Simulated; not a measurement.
# Al₇GaN₈: an alloy's bands

An alloy of AlN and GaN with 12.5 % of GaN (Al₇GaN₈, 16 atoms in one periodic arrangement; its atoms are relaxed, its cell lies between those of the end members). It has the zinc-blende structure, where AlN and GaN usually take the wurtzite one. The map gives the weight that the alloy's states hold at each wave vector k of the two-atom cell. For this picture levels are drawn 120 meV wide (full width at half height); bright means much weight. Calculated with the LDA functional (a plane-wave cutoff of 420 eV and 6 × 6 × 6 k-points). Zero is the highest filled state on the path.

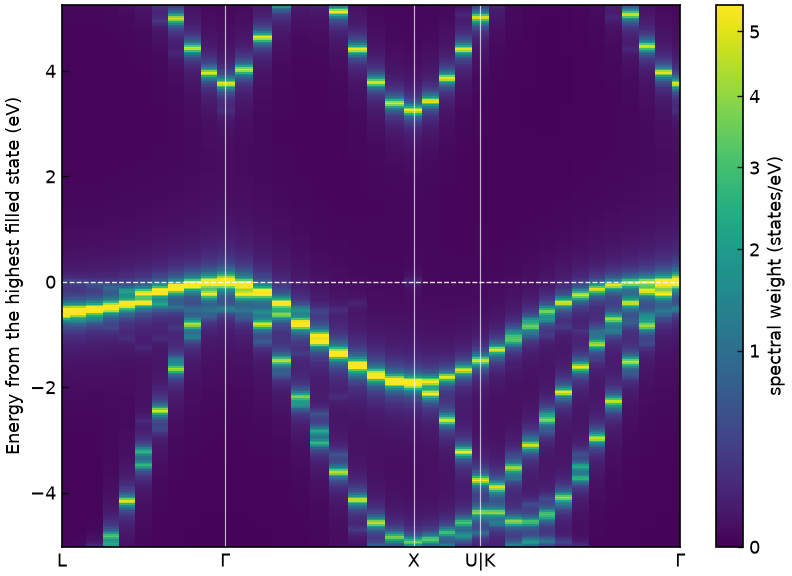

Listed are the band edges at the labelled points, among levels that hold over a fifth of a state. Levels within 0.08 eV are counted together, so the share can exceed one. Of the labelled points, X has the lowest empty level, at 3.25 eV.

| point | highest filled level (eV) | small-cell states held | lowest empty level (eV) | small-cell states held  |
| --- | --- | --- | --- | --- |
| L | −0.52 | 1.19 | over 6.0 | – |
| Γ | 0.00 | 2.71 | 3.76 | 0.96 |
| X | −1.92 | 1.99 | 3.25 | 0.98 |
| U | −1.50 | 0.98 | 5.01 | 0.96 |
| K | −1.50 | 0.98 | 5.01 | 0.96 |

Semilocal gaps are too small as a rule, and one small cell can't show the smooth broadening of a true random alloy. At this cell the functional itself gives a pressure of −5 GPa. Spin–orbit coupling is left out.

The run (SCF, states at listed k-points and DOS, LDA, Al7GaN8, 16 atoms, k-mesh 6×6×6, cutoff 420 eV) took 13 s on 4 threads of Arm Neoverse V2, shared host.
